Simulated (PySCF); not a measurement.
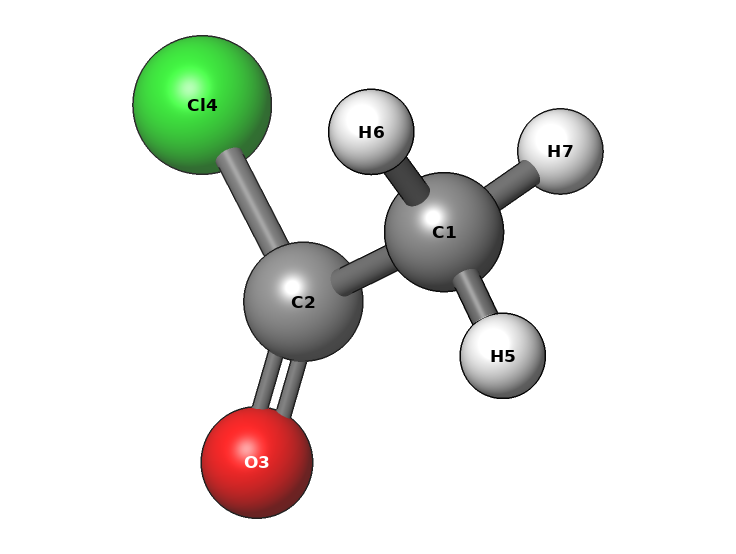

The computed structure is the end point of a PBE0-D3(BJ)/def2-SVP optimisation. No frequency run is at hand to confirm it as a minimum. Method: B3LYP/pcJ-1 indirect spin-spin coupling, non-relativistic, gas phase (PySCF 2.14.0). Isotopes: 13C, 1H, 17O.

Give the spin–spin coupling constants of these pairs, with the number of bonds between them: C1/H5, C1/H7, C1/C2, C1/H6, C2/O3, C1/O3, C2/H7, C2/H5, H5/H6, H5/H7, O3/H7, O3/H6, O3/H5.

```csv
pair,bonds apart,J (Hz)
"C1, H5",1,142.7
"C1, H7",1,138.8
"C1, C2",1,62.3
"C1, H6",1,138.7
"C2, O3",1,24.6
"C1, O3",2,−0.7
"C2, H7",2,−7.8
"C2, H5",2,−3.6
"H5, H6",2,−12.5
"H5, H7",2,−12.4
"O3, H7",3,−2.4
"O3, H6",3,−2.4
"O3, H5",3,−0.8
```

Cost: the B3LYP/pcJ-1 indirect spin-spin coupling run behind this (7 atoms in its input) took 11 s (wall time) on one thread of Arm Neoverse V1, with a peak memory of 0.59 GiB. The host was shared, so the time is rough.
